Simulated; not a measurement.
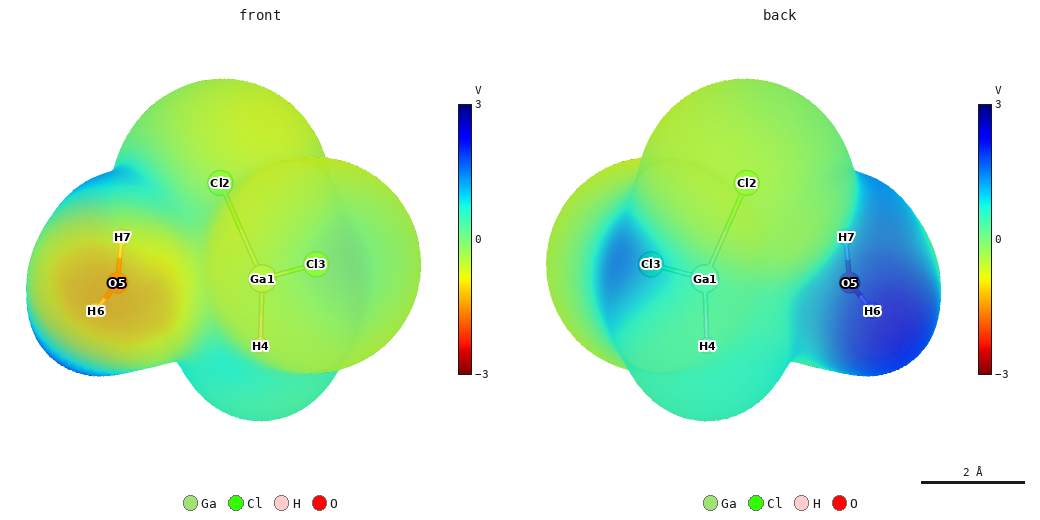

Figure 1: Cl2GaH···H2O. The molecular electrostatic potential painted on the density surface at 0.001 e/bohr³, seen from the front and from behind; red is negative and blue positive.

Not at a stationary point (largest force 1.2 eV/Å).

Level of theory: RKS LDA/def2-SVP.

```csv
atom,x (Å),y (Å),z (Å)
Ga,0.0543,0.2930,-0.0603
Cl,0.0673,0.4244,2.1492
Cl,1.9090,0.7662,-0.9588
H,-1.2870,0.0907,-0.8065
O,0.4189,-2.5417,0.7399
H,-0.4960,-2.8883,0.7377
H,0.4740,-2.0502,1.6017
```

### Describe the electrostatic potential map.

The most negative region (about −1.2 V, or −28 kcal/mol for a unit charge) lies over O5, the most positive (about +2.2 V, or +51 kcal/mol for a unit charge) over H6. O5 is a likely acceptor of a hydrogen bond.

Timing: the LDA/def2-SVP relaxation behind this (7 atoms in its input) took 18 s on 2 threads of AMD EPYC 7R43 (Zen 3), with a peak memory of 0.16 GiB. The host was shared, so the time is rough. The program was a development build.
